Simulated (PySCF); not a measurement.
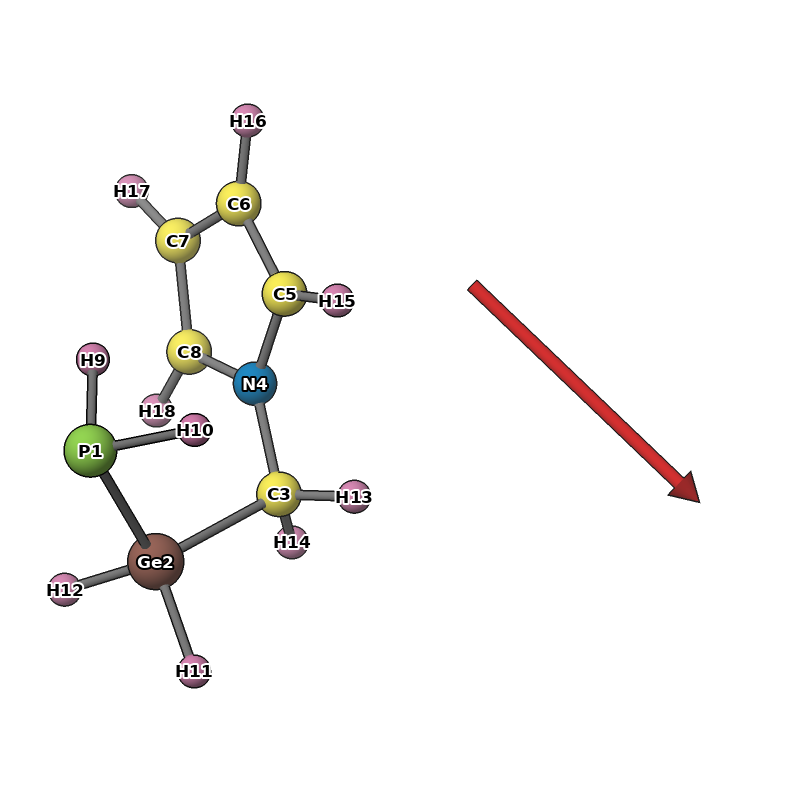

The arrow beside the molecule shows the direction of the dipole moment, from the negative to the positive end (its length means nothing). The computed structure is the end point of a GFN2-xTB optimisation. No frequency run is at hand to confirm it as a minimum. Method: PBE0/pcSseg-1, gas phase (PySCF 2.14.0).

Question: Estimate the dipole moment.

Answer: 1.72 D; it points from the side of H17 to the side of H11, H13 (the outermost atoms at the two ends).

The geometry is semi-empirical. Around Ge, P such bond lengths and angles can be off by a tenth of an ångström or more and by several degrees, and values that hang on the shape move with them.

The PBE0/pcSseg-1 NMR shielding run behind this (18 atoms in its input) took 42 s on one thread of Arm Neoverse V1, with a peak memory of 0.9 GiB. The host was shared with other jobs, which can slow a run.
